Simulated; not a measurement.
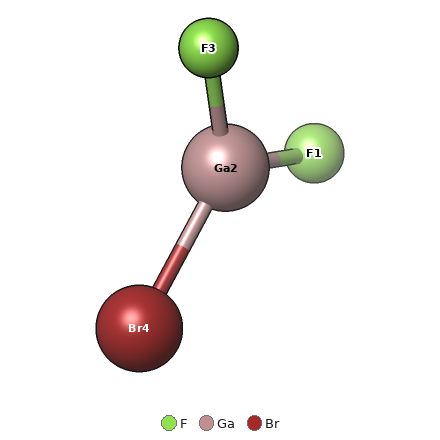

The system is BrF₂Ga (SMILES [F][Ga]([F])[Br]) with the probe H2O; the picture shows it without the atoms that are moved over the map. The probe is moved over a plane parallel to the molecule's main plane, 2.10 Å above it. Coordinates scanned: (1) x of the probe's H atom; (2) y of the probe's H atom. Nothing is relaxed (molecule and probe rigid, the probe upright with H nearest the plane). Grid: 11 × 9 points; 55 points were computed and 44 follow by symmetry. All energies are given in kJ/mol relative to the lowest grid point. All numbers below come from RKS PBE-D4/def2-SVPD.

Range: x of the probe's H atom from −3.15 to 3.15 Å; y of the probe's H atom from −2.52 to 2.52 Å.

What will the energy surface look like?

The lowest grid point is at x of the probe's H atom = 1.26 Å, y of the probe's H atom = −1.89 Å; the map holds 2 wells of about this depth. The bottom of the well lies between grid points, at about x of the probe's H atom = 1.27 Å, y of the probe's H atom = −2.07 Å, about 0.43 kJ/mol lower on the interpolated surface. No other kind of well shows on this grid. The highest grid point, x of the probe's H atom = 0.00 Å, y of the probe's H atom = 0.00 Å, lies 42.6 kJ/mol above the lowest. On the interpolated surface the easiest way out of the lowest well to a well of about the same depth near x of the probe's H atom = 1.26 Å, y of the probe's H atom = 1.89 Å passes a barrier of about 9.7 kJ/mol, counted from the interpolated bottom of the well. Fitted over the points near the minimum, the curvatures are about 0.071 and 0.22 eV/Å² along the soft and the stiff direction.

| y of the probe's H atom ↓, x of the probe's H atom → | −3.15 | −2.52 | −1.89 | −1.26 | −0.63 | 0.00 | 0.63 | 1.26 | 1.89 | 2.52 | 3.15 |
| --- | --- | --- | --- | --- | --- | --- | --- | --- | --- | --- | --- |
| 2.52 | 14.1 | 13.1 | 11.9 | 10.2 | 7.8 | 4.6 | 2.0 | 1.5 | 3.6 | 7.2 | 10.8 |
| 1.89 | 13.9 | 13.3 | 12.6 | 11.6 | 10.1 | 6.8 | 2.5 | 0.0 | 1.1 | 5.1 | 9.5 |
| 1.26 | 15.8 | 16.8 | 17.1 | 17.1 | 17.9 | 17.3 | 12.2 | 5.9 | 3.5 | 5.4 | 9.2 |
| 0.63 | 20.4 | 24.6 | 25.7 | 25.4 | 29.3 | 33.7 | 28.9 | 17.6 | 9.8 | 8.0 | 9.9 |
| 0.00 | 23.2 | 29.4 | 30.8 | 29.8 | 35.2 | 42.6 | 38.0 | 24.0 | 13.3 | 9.5 | 10.3 |
| −0.63 | 20.4 | 24.6 | 25.7 | 25.4 | 29.3 | 33.7 | 28.9 | 17.6 | 9.8 | 8.0 | 9.9 |
| −1.26 | 15.8 | 16.8 | 17.1 | 17.1 | 17.9 | 17.3 | 12.2 | 5.9 | 3.5 | 5.4 | 9.2 |
| −1.89 | 13.9 | 13.3 | 12.6 | 11.6 | 10.1 | 6.8 | 2.5 | 0.0 | 1.1 | 5.1 | 9.5 |
| −2.52 | 14.1 | 13.1 | 11.9 | 10.2 | 7.8 | 4.6 | 2.0 | 1.5 | 3.6 | 7.2 | 10.8 |

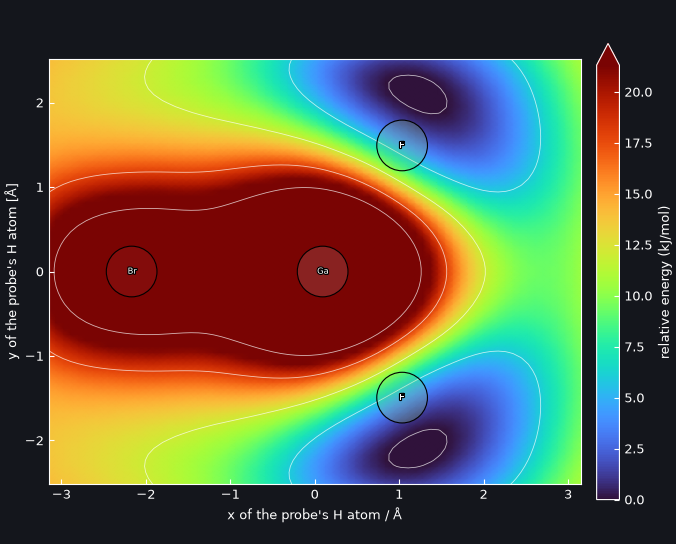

Drawn: a smooth colour map with a few white contour lines, labelled circles for the molecule's atoms, projected on the plane, one colour for all values above the top of the scale. Between grid points the surface is interpolated.

Each point was launched as `dft run input.yaml --threads 1 --pin off --max-ram 2560MiB --backend cpu --events-out ev --progress --plain --runs-dir out`. The whole map (55 points run) took 5.4 min on 1 thread of Intel(R) Xeon(R) Platinum 8488C (Sapphire Rapids) (shared host).
